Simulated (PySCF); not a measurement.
## Run report: AcP, geometry relaxation

- system: AcP, multiplicity 3
- method: ROHF/crenbl, optimize (PySCF 2.14.0)

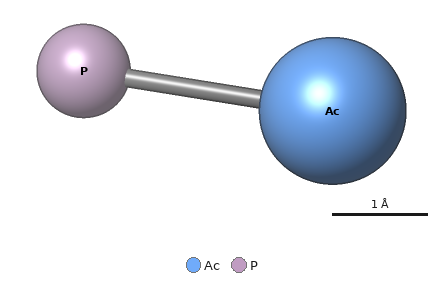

**Figure 1.** The input geometry (ball-and-stick view, seen at a tilt). Sticks mark near contacts. Bond lengths as drawn: Ac–P 2.76 Å.

**Input file**
```python
from pyscf import gto, scf
from pyscf.geomopt.geometric_solver import optimize

mol = gto.M(
    atom='Ac 0 0 0; P 0 0 2.76',
    basis='crenbl',
    ecp={'Ac': 'crenbl', 'P': 'crenbl'},
    charge=0,
    spin=2,
    verbose=4,
)
mf = scf.ROHF(mol)
mf.kernel()
mol_eq = optimize(mf, maxsteps=30)
print('optimised geometry (angstrom)')
print(mol_eq.tostring('raw'))
print('orbital energies (hartree):', mf.mo_energy[..., max(0, mol.nelec[1]-3):mol.nelec[0]+3].round(4))
```

Hardware: 1 CPU thread, shared host.

Command:
```bash
python input.py
```

**What the program printed**
```
PySCF version 2.14.0

[INPUT] verbose = 4
[INPUT] num. atoms = 2
[INPUT] num. electrons = 16
[INPUT] charge = 0
[INPUT] spin (= nelec alpha-beta = 2S) = 2
[INPUT] symmetry False subgroup None
[INPUT] Mole.unit = angstrom
[INPUT] Symbol           X                Y                Z      unit          X                Y                Z       unit  Magmom
[INPUT]  1 Ac     0.000000000000   0.000000000000   0.000000000000 AA    0.000000000000   0.000000000000   0.000000000000 Bohr   0.0
[INPUT]  2 P      0.000000000000   0.000000000000   2.760000000000 AA    0.000000000000   0.000000000000   5.215644103800 Bohr   0.0

nuclear repulsion = 10.5451980436957
number of shells = 26
number of NR pGTOs = 84
number of NR cGTOs = 84
basis = crenbl
ecp = {'Ac': 'crenbl', 'P': 'crenbl'}

******** <class 'pyscf.scf.rohf.ROHF'> ********
method = ROHF
initial guess = minao
damping factor = 0
level_shift factor = 0
DIIS = <class 'pyscf.scf.diis.CDIIS'>
diis_start_cycle = 1
diis_space = 8
diis_damp = 0
SCF conv_tol = 1e-09
SCF conv_tol_grad = None
SCF max_cycles = 50
direct_scf = True
direct_scf_tol = 1e-13
num. doubly occ = 7  num. singly occ = 2
Set gradient conv threshold to 3.16228e-05
init E= -14.8299104262721
  HOMO = -0.242066978877061  LUMO = -0.10759038081854  gap/eV = 3.65929
cycle= 1 E= -35.4270096443022  delta_E= -20.6  |g|= 0.782  |ddm|= 19.9
  HOMO = -0.0678667990209845  LUMO = -0.00119957254279042  gap/eV = 1.81411
cycle= 2 E= -35.4676346160311  delta_E= -0.0406  |g|= 0.186  |ddm|= 1.96
  HOMO = -0.122502163779074  LUMO = 0.0131724441837931  gap/eV = 3.69189
cycle= 3 E= -35.4710280046031  delta_E= -0.00339  |g|= 0.173  |ddm|= 2.64
  HOMO = -0.118779510187152  LUMO = 0.0129222282253179  gap/eV = 3.58379
cycle= 4 E= -35.4871143387478  delta_E= -0.0161  |g|= 0.0166  |ddm|= 0.853
  HOMO = -0.116126509761403  LUMO = 0.0127722472700626  gap/eV = 3.50751
cycle= 5 E= -35.4877649498693  delta_E= -0.000651  |g|= 0.0139  |ddm|= 0.25
  HOMO = -0.114841336711702  LUMO = 0.0122684502671167  gap/eV = 3.45883
cycle= 6 E= -35.488438449169  delta_E= -0.000673  |g|= 0.0103  |ddm|= 0.189
  HOMO = -0.113079628447127  LUMO = 0.0122916465698477  gap/eV = 3.41153
cycle= 7 E= -35.4891448592377  delta_E= -0.000706  |g|= 0.00892  |ddm|= 0.255
  HOMO = -0.106535920779556  LUMO = 0.0118482187770865  gap/eV = 3.22140
cycle= 8 E= -35.4900759713376  delta_E= -0.000931  |g|= 0.00383  |ddm|= 0.591
  HOMO = -0.107884086759668  LUMO = 0.0121794307240441  gap/eV = 3.26709
cycle= 9 E= -35.490054285181  delta_E= 2.17e-05  |g|= 0.00329  |ddm|= 0.0612
  HOMO = -0.105744832087344  LUMO = 0.0119901594220264  gap/eV = 3.20373
cycle= 10 E= -35.4900916352954  delta_E= -3.74e-05  |g|= 0.00244  |ddm|= 0.199
  HOMO = -0.107078314195194  LUMO = 0.0120501294693867  gap/eV = 3.24165
cycle= 11 E= -35.4901036186245  delta_E= -1.2e-05  |g|= 0.000976  |ddm|= 0.094
  HOMO = -0.106825831756227  LUMO = 0.0120533473247818  gap/eV = 3.23487
cycle= 12 E= -35.4901065727756  delta_E= -2.95e-06  |g|= 0.000467  |ddm|= 0.021
  HOMO = -0.10657583963079  LUMO = 0.0120424283696211  gap/eV = 3.22777
cycle= 13 E= -35.4901070412728  delta_E= -4.68e-07  |g|= 0.000203  |ddm|= 0.0191
  HOMO = -0.106694621396213  LUMO = 0.0120469509941692  gap/eV = 3.23112
cycle= 14 E= -35.4901071811564  delta_E= -1.4e-07  |g|= 8.68e-05  |ddm|= 0.0089
  HOMO = -0.106663337531185  LUMO = 0.0120475856959366  gap/eV = 3.23029
cycle= 15 E= -35.490107202389  delta_E= -2.12e-08  |g|= 1.65e-05  |ddm|= 0.00212
  HOMO = -0.106658735808069  LUMO = 0.0120475024403588  gap/eV = 3.23016
cycle= 16 E= -35.4901072031394  delta_E= -7.5e-10  |g|= 4.97e-06  |ddm|= 0.000298
  HOMO = -0.106659118988975  LUMO = 0.0120476694257607  gap/eV = 3.23018
Extra cycle  E= -35.4901072032327  delta_E= -9.32e-11  |g|= 3.36e-06  |ddm|= 4.32e-05
converged SCF energy = -35.4901072032327
Create scanner for <class 'pyscf.grad.rohf.Gradients'>
Create scanner for <class 'pyscf.scf.rohf.ROHF'>
input.py

Current date and time:

#|     Arguments passed to driver run_optimizer():      |#
customengine              <pyscf.geomopt.geometric_solver.PySCFEngine object>
logIni                    [file]
maxiter                   30
----------------------------------------------------------
Custom engine selected.
Bonds will be generated from interatomic distances less than 1.20 times sum of covalent radii
6 internal coordinates being used (instead of 6 Cartesians)
Internal coordinate system (atoms numbered from 1):
Distance 1-2
Translation-X 1-2
Translation-Y 1-2
Translation-Z 1-2
Rotation-A 1-2
Rotation-B 1-2
Rotation-C 1-2
<class 'geometric.internal.Distance'> : 1
<class 'geometric.internal.TranslationX'> : 1
<class 'geometric.internal.TranslationY'> : 1
<class 'geometric.internal.TranslationZ'> : 1
<class 'geometric.internal.RotationA'> : 1
<class 'geometric.internal.RotationB'> : 1
<class 'geometric.internal.RotationC'> : 1
> ===== Optimization Info: ====
> Job type: Energy minimization
> Maximum number of optimization cycles: 30
> Initial / maximum trust radius (Angstrom): 0.100 / 0.300
> Convergence Criteria:
> Will converge when all 5 criteria are reached:
>  |Delta-E| < 1.00e-06
>  RMS-Grad  < 3.00e-04
>  Max-Grad  < 4.50e-04
>  RMS-Disp  < 1.20e-03
>  Max-Disp  < 1.80e-03
> === End Optimization Info ===

Geometry optimization cycle 1
Cartesian coordinates (Angstrom)
 Atom        New coordinates             dX        dY        dZ
  Ac   0.000000   0.000000   0.000000    0.000000  0.000000  0.000000
   P   0.000000   0.000000   2.760000    0.000000  0.000000  0.000000

WARN: Mole.unit (angstrom) is changed to Bohr

New geometry
   1 Ac     0.000000000000   0.000000000000   0.000000000000 AA    0.000000000000   0.000000000000   0.000000000000 Bohr
   2 P      0.000000000000   0.000000000000   2.760000000000 AA    0.000000000000   0.000000000000   5.215644103800 Bohr

******** <class 'pyscf.scf.hf.ROHF_Scanner'> ********
method = ROHF_Scanner
initial guess = minao
damping factor = 0
level_shift factor = 0
DIIS = <class 'pyscf.scf.diis.CDIIS'>
diis_start_cycle = 1
diis_space = 8
diis_damp = 0
SCF conv_tol = 1e-09
SCF conv_tol_grad = None
SCF max_cycles = 50
direct_scf = True
direct_scf_tol = 1e-13
num. doubly occ = 7  num. singly occ = 2
Set gradient conv threshold to 3.16228e-05
init E= -35.4901072032327
  HOMO = -0.10665878817322  LUMO = 0.0120477498630537  gap/eV = 3.23017
cycle= 1 E= -35.4901072032768  delta_E= -4.42e-11  |g|= 2.39e-06  |ddm|= 2.54e-05
  HOMO = -0.106659050496052  LUMO = 0.012047955825582  gap/eV = 3.23018
Extra cycle  E= -35.4901072032987  delta_E= -2.19e-11  |g|= 1.75e-06  |ddm|= 1.83e-05
converged SCF energy = -35.4901072032987

******** <class 'pyscf.grad.rhf.Gradients_Scanner'> for <class 'pyscf.scf.hf.ROHF_Scanner'> ********
unit = Eh/Bohr
--------------- ROHF_Scanner gradients ---------------
         x                y                z
0 Ac     0.0000000000     0.0000000000     0.0009572185
1 P    -0.0000000000    -0.0000000000    -0.0009572185
----------------------------------------------
cycle 1: E = -35.4901072033  dE = -35.4901  norm(grad) = 0.00135371
Step    0 : Gradient = 9.572e-04/9.572e-04 (rms/max) Energy = -35.4901072033
Hessian Eigenvalues: 5.00000e-02 5.00000e-02 5.00000e-02 ... 5.00000e-02 5.00000e-02 5.56022e-02

Geometry optimization cycle 2
Cartesian coordinates (Angstrom)
 Atom        New coordinates             dX        dY        dZ
  Ac  -0.000000  -0.000000  -0.004555   -0.000000 -0.000000 -0.004555
   P   0.000000   0.000000   2.764555    0.000000  0.000000  0.004555
New geometry
   1 Ac    -0.000000000000  -0.000000000000  -0.004555016844 AA   -0.000000000000  -0.000000000000  -0.008607734328 Bohr
   2 P      0.000000000000   0.000000000000   2.764555016843 AA    0.000000000000   0.000000000000   5.224251838126 Bohr

******** <class 'pyscf.scf.hf.ROHF_Scanner'> ********
method = ROHF_Scanner
initial guess = minao
damping factor = 0
level_shift factor = 0
DIIS = <class 'pyscf.scf.diis.CDIIS'>
diis_start_cycle = 1
diis_space = 8
diis_damp = 0
SCF conv_tol = 1e-09
SCF conv_tol_grad = None
SCF max_cycles = 50
direct_scf = True
direct_scf_tol = 1e-13
num. doubly occ = 7  num. singly occ = 2
Set gradient conv threshold to 3.16228e-05
init E= -35.4882892427767
  HOMO = -0.10758074738965  LUMO = 0.0115814550492856  gap/eV = 3.24257
cycle= 1 E= -35.4900997560947  delta_E= -0.00181  |g|= 0.00293  |ddm|= 0.0183
  HOMO = -0.105132236901612  LUMO = 0.0116090095862773  gap/eV = 3.17669
cycle= 2 E= -35.4901015423048  delta_E= -1.79e-06  |g|= 0.00265  |ddm|= 0.0277
  HOMO = -0.106002150739373  LUMO = 0.0118324097897453  gap/eV = 3.20644
cycle= 3 E= -35.4901053815586  delta_E= -3.84e-06  |g|= 0.000259  |ddm|= 0.0149
  HOMO = -0.106032552431498  LUMO = 0.0118069158336246  gap/eV = 3.20658
cycle= 4 E= -35.4901056019367  delta_E= -2.2e-07  |g|= 0.00014  |ddm|= 0.00483
  HOMO = -0.106062630391919  LUMO = 0.0118127232839418  gap/eV = 3.20755
cycle= 5 E= -35.4901056957042  delta_E= -9.38e-08  |g|= 7.02e-05  |ddm|= 0.00279
  HOMO = -0.106080733393327  LUMO = 0.0118117605664928  gap/eV = 3.20802
cycle= 6 E= -35.4901057305516  delta_E= -3.48e-08  |g|= 2.51e-05  |ddm|= 0.00257
  HOMO = -0.106088838703286  LUMO = 0.0118113626538773  gap/eV = 3.20823
cycle= 7 E= -35.4901057362834  delta_E= -5.73e-09  |g|= 1.07e-05  |ddm|= 0.00124
  HOMO = -0.106091044762096  LUMO = 0.011811648905594  gap/eV = 3.20830
cycle= 8 E= -35.4901057367221  delta_E= -4.39e-10  |g|= 7.53e-06  |ddm|= 0.000233
  HOMO = -0.106091259153735  LUMO = 0.0118117621886407  gap/eV = 3.20830
Extra cycle  E= -35.4901057367894  delta_E= -6.73e-11  |g|= 7.04e-06  |ddm|= 7.01e-05
converged SCF energy = -35.4901057367894

******** <class 'pyscf.grad.rhf.Gradients_Scanner'> for <class 'pyscf.scf.hf.ROHF_Scanner'> ********
unit = Eh/Bohr
--------------- ROHF_Scanner gradients ---------------
         x                y                z
0 Ac     0.0000000000    -0.0000000000    -0.0011168575
1 P    -0.0000000000     0.0000000000     0.0011168575
----------------------------------------------
cycle 2: E = -35.4901057368  dE = 1.46651e-06  norm(grad) = 0.00157947
Step    1 : Displace = 4.555e-03/4.555e-03 (rms/max) Trust = 1.000e-01 (=) Grad = 1.117e-03/1.117e-03 (rms/max) E (change) = -35.4901057368 (+1.467e-06) Quality = -0.178
Hessian Eigenvalues: 5.00000e-02 5.00000e-02 5.00000e-02 ... 5.00000e-02 5.00000e-02 1.20477e-01

Geometry optimization cycle 3
Cartesian coordinates (Angstrom)
 Atom        New coordinates             dX        dY        dZ
  Ac  -0.000000  -0.000000  -0.002102   -0.000000  0.000000  0.002453
   P   0.000000   0.000000   2.762102    0.000000 -0.000000 -0.002453
New geometry
   1 Ac    -0.000000000000  -0.000000000000  -0.002102211512 AA   -0.000000000000  -0.000000000000  -0.003972604013 Bohr
   2 P      0.000000000000   0.000000000000   2.762102211510 AA    0.000000000000   0.000000000000   5.219616707810 Bohr

******** <class 'pyscf.scf.hf.ROHF_Scanner'> ********
method = ROHF_Scanner
initial guess = minao
damping factor = 0
level_shift factor = 0
DIIS = <class 'pyscf.scf.diis.CDIIS'>
diis_start_cycle = 1
diis_space = 8
diis_damp = 0
SCF conv_tol = 1e-09
SCF conv_tol_grad = None
SCF max_cycles = 50
direct_scf = True
direct_scf_tol = 1e-13
num. doubly occ = 7  num. singly occ = 2
Set gradient conv threshold to 3.16228e-05
init E= -35.4910949358403
  HOMO = -0.10559583226457  LUMO = 0.0120636885134817  gap/eV = 3.20168
cycle= 1 E= -35.4901092334918  delta_E= 0.000986  |g|= 0.00158  |ddm|= 0.00985
  HOMO = -0.106912041919631  LUMO = 0.0120470009982414  gap/eV = 3.23704
cycle= 2 E= -35.490109759317  delta_E= -5.26e-07  |g|= 0.00142  |ddm|= 0.0148
  HOMO = -0.106444641043266  LUMO = 0.0119278775393653  gap/eV = 3.22108
cycle= 3 E= -35.4901108608138  delta_E= -1.1e-06  |g|= 0.00014  |ddm|= 0.00793
  HOMO = -0.106427328024764  LUMO = 0.0119413969396866  gap/eV = 3.22098
cycle= 4 E= -35.490110925774  delta_E= -6.5e-08  |g|= 7.57e-05  |ddm|= 0.0026
  HOMO = -0.106410728852745  LUMO = 0.0119382617347135  gap/eV = 3.22044
cycle= 5 E= -35.4901109533664  delta_E= -2.76e-08  |g|= 3.78e-05  |ddm|= 0.00152
  HOMO = -0.106400947272659  LUMO = 0.0119388070476663  gap/eV = 3.22019
cycle= 6 E= -35.4901109634458  delta_E= -1.01e-08  |g|= 1.37e-05  |ddm|= 0.00138
  HOMO = -0.106397215727314  LUMO = 0.011939007809928  gap/eV = 3.22009
cycle= 7 E= -35.4901109648504  delta_E= -1.4e-09  |g|= 8.98e-06  |ddm|= 0.000586
  HOMO = -0.106396174924543  LUMO = 0.0119389580940695  gap/eV = 3.22006
cycle= 8 E= -35.4901109651697  delta_E= -3.19e-10  |g|= 4.34e-06  |ddm|= 0.00014
  HOMO = -0.106395520191672  LUMO = 0.0119387560356703  gap/eV = 3.22004
Extra cycle  E= -35.4901109652213  delta_E= -5.16e-11  |g|= 3.23e-06  |ddm|= 2.97e-05
converged SCF energy = -35.4901109652213

******** <class 'pyscf.grad.rhf.Gradients_Scanner'> for <class 'pyscf.scf.hf.ROHF_Scanner'> ********
unit = Eh/Bohr
--------------- ROHF_Scanner gradients ---------------
         x                y                z
0 Ac    -0.0000000000     0.0000000000    -0.0000078785
1 P     0.0000000000    -0.0000000000     0.0000078785
----------------------------------------------
cycle 3: E = -35.4901109652  dE = -5.22843e-06  norm(grad) = 1.11419e-05
Step    2 : Displace = 2.453e-03/2.453e-03 (rms/max) Trust = 2.278e-03 (-) Grad = 7.879e-06/7.879e-06 (rms/max) E (change) = -35.4901109652 (-5.228e-06) Quality = 1.010
Hessian Eigenvalues: 5.00000e-02 5.00000e-02 5.00000e-02 ... 5.00000e-02 5.00000e-02 1.19628e-01

Geometry optimization cycle 4
Cartesian coordinates (Angstrom)
 Atom        New coordinates             dX        dY        dZ
  Ac   0.000000  -0.000000  -0.002085    0.000000 -0.000000  0.000017
   P  -0.000000   0.000000   2.762085   -0.000000  0.000000 -0.000017
New geometry
   1 Ac     0.000000000000  -0.000000000000  -0.002084785986 AA    0.000000000000  -0.000000000000  -0.003939674541 Bohr
   2 P     -0.000000000000   0.000000000000   2.762084785983 AA   -0.000000000000   0.000000000000   5.219583778336 Bohr

******** <class 'pyscf.scf.hf.ROHF_Scanner'> ********
method = ROHF_Scanner
initial guess = minao
damping factor = 0
level_shift factor = 0
DIIS = <class 'pyscf.scf.diis.CDIIS'>
diis_start_cycle = 1
diis_space = 8
diis_damp = 0
SCF conv_tol = 1e-09
SCF conv_tol_grad = None
SCF max_cycles = 50
direct_scf = True
direct_scf_tol = 1e-13
num. doubly occ = 7  num. singly occ = 2
Set gradient conv threshold to 3.16228e-05
init E= -35.4901179367102
  HOMO = -0.106392450525102  LUMO = 0.011940688371147  gap/eV = 3.22001
cycle= 1 E= -35.4901109654229  delta_E= 6.97e-06  |g|= 1.07e-05  |ddm|= 8.08e-05
  HOMO = -0.106401274614359  LUMO = 0.0119404433882816  gap/eV = 3.22024
cycle= 2 E= -35.4901109654637  delta_E= -4.08e-11  |g|= 9.9e-06  |ddm|= 0.000114
  HOMO = -0.106395354173956  LUMO = 0.0119389638255155  gap/eV = 3.22004
Extra cycle  E= -35.4901109654822  delta_E= -1.84e-11  |g|= 8.47e-06  |ddm|= 9.03e-05
converged SCF energy = -35.4901109654822

******** <class 'pyscf.grad.rhf.Gradients_Scanner'> for <class 'pyscf.scf.hf.ROHF_Scanner'> ********
unit = Eh/Bohr
--------------- ROHF_Scanner gradients ---------------
         x                y                z
0 Ac     0.0000000000     0.0000000000     0.0000002674
1 P    -0.0000000000    -0.0000000000    -0.0000002674
----------------------------------------------
cycle 4: E = -35.4901109655  dE = -2.60854e-10  norm(grad) = 3.78159e-07
```

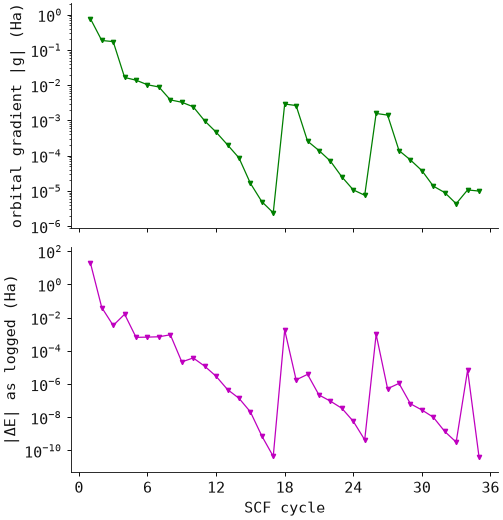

**Figure 2.** Convergence of the self-consistent field: orbital gradient |g| and size of the energy change against the SCF cycle. All cycles printed in the log are drawn one after another.

```
Step    3 : Displace = 1.743e-05/1.743e-05 (rms/max) Trust = 3.221e-03 (+) Grad = 2.674e-07/2.674e-07 (rms/max) E (change) = -35.4901109655 (-2.609e-10) Quality = 1.005
Hessian Eigenvalues: 5.00000e-02 5.00000e-02 5.00000e-02 ... 5.00000e-02 5.00000e-02 1.19628e-01
Converged! =D

    #| If this code has benefited your research, please support us by citing: |#
    #| Wang, L.-P.; Song, C.C. (2016) "Geometry optimization made simple with |#
    #| translation and rotation coordinates", J. Chem, Phys. 144, 214108.     |#
    #|                                     |#
optimised geometry (angstrom)
Ac          0.00000000       -0.00000000       -0.00208479
P          -0.00000000        0.00000000        2.76208479
orbital energies (hartree): [-0.6308 -0.2496 -0.2302 -0.1107 -0.1067  0.012   0.013   0.013 ]
```

**Summary**

| quantity | value |
| --- | --- |
| outcome | converged |
| SCF energy at the first geometry | −35.490107 hartree |
| wall time | 22 s |
